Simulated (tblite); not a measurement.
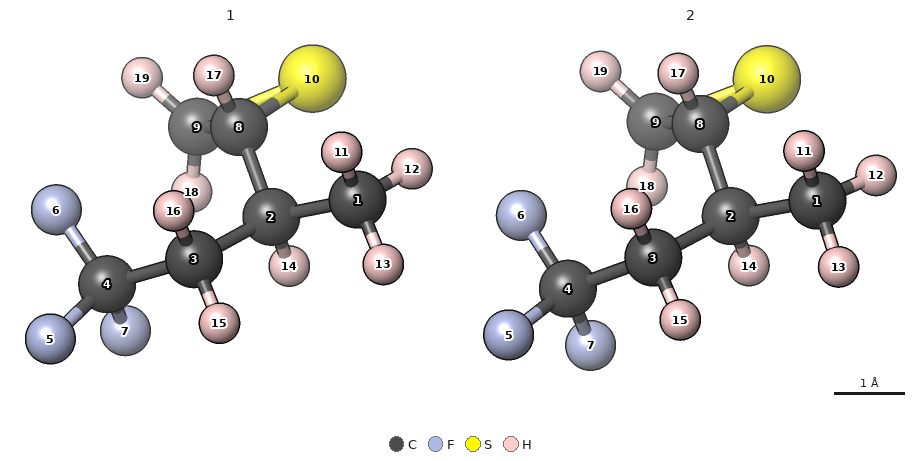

Two geometries of C6H9F3S, drawn at one scale. One is the start of a relaxation, the other its converged end. Style: ball-and-stick. Shown from a free direction.

All numbers below come from GFN2-xTB geometry optimisation, gas phase in tblite. 

Which geometry has the lower energy?

Answer. Structure 1 is the relaxed one. Over 71 geometry steps the energy falls by 4.66 kcal/mol. F7 moves most after the best rigid fit: 0.24 Å. By element the largest moves are F 0.24 Å, H 0.11 Å, S 0.08 Å, C 0.08 Å. Near-neighbour distances that change, for instance: C9–S10 1.713 → 1.799 Å, C8–S10 1.729 → 1.807 Å, C1–H13 1.107 → 1.087 Å, C8–C9 1.500 → 1.482 Å. Among the angles between lasting bonds that change: C8–S10–C9 51.7° → 48.6°, F6–C4–F7 108.6° → 106.4°, H15–C3–H16 106.6° → 108.6°.
